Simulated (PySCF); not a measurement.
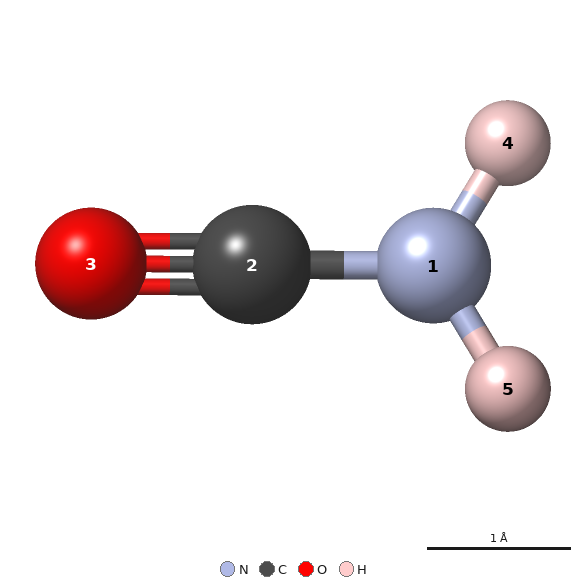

Orthographic view with a scale bar. State: charge +1, singlet. The geometry was computed by an optimisation with PBE0-D3(BJ)/def2-SVP. No frequency run is at hand to confirm it as a minimum.

Reconstruct the coordinates (Å) as seen: x to the right, y up, z towards the viewer, origin at the mean of the atomic positions.

```xyz
5
CH2NO
N    0.52   0.00  -0.01
C   -0.74   0.00   0.02
O   -1.87   0.01   0.04
H    1.05   0.85  -0.24
H    1.05  -0.87   0.19
```

Cost: the PBE0-D3(BJ)/def2-SVP geometry optimisation behind this (5 atoms in its input) took 4.1 s on one thread of Intel Xeon Platinum 8581C, with a peak memory of 0.26 GiB. The host was shared, so the time is rough.
